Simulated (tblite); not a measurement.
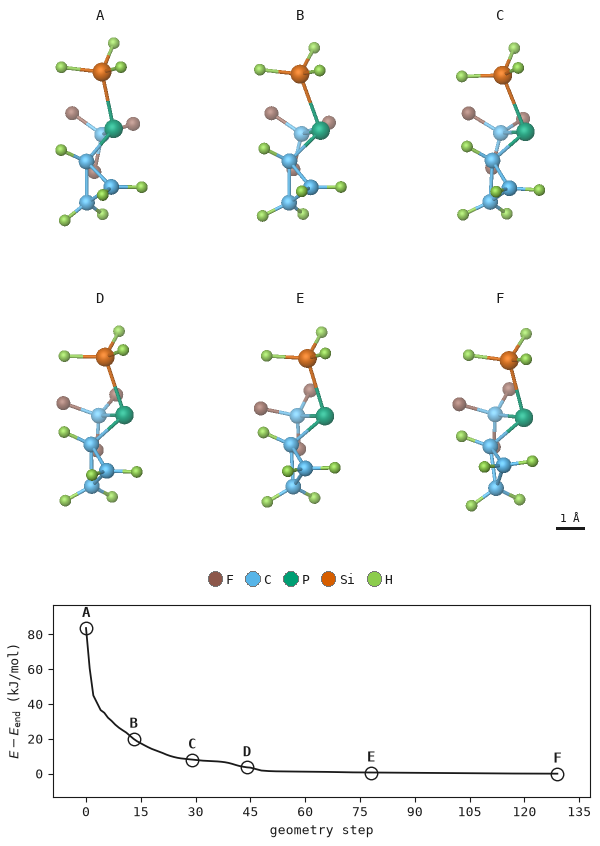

Frames of a relaxation of C₄H₈F₃PSi, marked on the history of the run. Style: ball-and-stick. Shown from a free direction.

The calculation used GFN2-xTB geometry optimisation, gas phase (tblite 0.8.0). 

> Describe the path.

The atom that moves furthest after the best rigid fit is an F atom (1.06 Å). By element the largest moves are F 1.06 Å, H 0.78 Å, P 0.44 Å, C 0.36 Å, Si 0.33 Å. Among the contacts that change: P–Si 2.199 → 2.256 Å, C–F 1.397 → 1.340 Å, C–C 1.518 → 1.491 Å, C–H 1.107 → 1.080 Å. Among the angles between lasting bonds that change: C–P–Si 112.3° → 95.5°, C–P–C 111.8° → 95.5°, Si–P–C 107.1° → 100.4°. Among other motions, torsion angles change about C–P by about 30°. The energy falls by 83.7 kJ/mol in 129 geometry steps. Cost: 1.1 s on 1 thread of Arm Neoverse V1 (shared host). From step 0 to 13: an H atom moves most (0.27 Å), energy −63.6 kJ/mol. From step 13 to 29: F and H atoms move most (0.31 Å), energy −11.9 kJ/mol. From step 29 to 44: an F atom moves most (0.37 Å), energy −4.44 kJ/mol. From step 44 to 78: an F atom moves most (0.26 Å), energy −3.02 kJ/mol. From step 78 to 129: H atoms move most (0.27 Å), energy −0.63 kJ/mol.

| step | E − E(0), kJ/mol |
| --- | --- |
| 0 | 0.00 |
| 1 | -23.18 |
| 2 | -38.74 |
| 3 | -42.96 |
| 4 | -47.12 |
| 5 | -48.67 |
| 6 | -51.49 |
| 7 | -53.33 |
| 8 | -55.49 |
| 9 | -57.24 |
| 10 | -58.68 |
| 16 | -67.36 |
| 23 | -73.46 |
| 29 | -75.57 |
| 35 | -76.49 |
| 41 | -78.68 |
| 48 | -81.86 |
| 54 | -82.37 |
| 60 | -82.48 |
| 66 | -82.65 |
| 73 | -82.91 |
| 79 | -83.05 |
| 85 | -83.10 |
| 91 | -83.17 |
| 98 | -83.36 |
| 104 | -83.46 |
| 110 | -83.54 |
| 116 | -83.58 |
| 123 | -83.62 |
| 129 | -83.66 |
